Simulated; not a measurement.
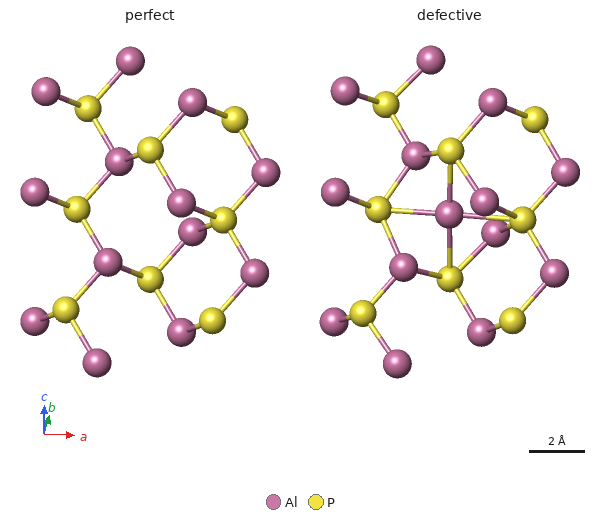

Left: perfect AlP. Right: the same region with one point defect, after relaxing the atoms in a supercell of 64 sites. A ball-and-stick model of the atoms within 6.0 Å of one point, in a slice 4.2 Å thick across the line of sight, seen from a free direction.

Level of theory: DFT, PBEsol, PAW, plane waves. Set-up: plane-wave cutoff 420 eV; k-point mesh 1 × 1 × 1; mesh shifted by (0.25, 0.25, 0.25); no spin polarisation. Fermi-Dirac smearing of 0.01 eV. A uniform background neutralises the charged cell. The axes drawn are those of the host's conventional cell.

Which defect is it?

An extra aluminium atom is put between the host's atoms (an interstitial).

The charge state of the cell is −1.

How does the lattice respond?

The Al atom starts with 4 Al at 2.37 Å, 6 P at 2.73 to 2.74 Å around its place and ends with 4 Al at 2.60 to 2.61 Å, 6 P at 2.65 to 2.74 Å. Of the host's atoms, an aluminium atom moves furthest from its site, by 0.26 Å. The Al atom itself moves 0.06 Å from where it was put.

Limits of the set-up: the cell is charged, on a uniform background, and energies carry no finite-size correction.

Time and hardware: the PBEsol relaxation behind this (65 atoms in its input) took 55 s (wall time) on 7 threads of Arm Neoverse V2. Launch command: `dft run in.yaml --threads 7 --pin off --max-ram 13300MiB --runs-dir r --events-out ev --progress --plain`. The machine was shared, and the program was a development build.
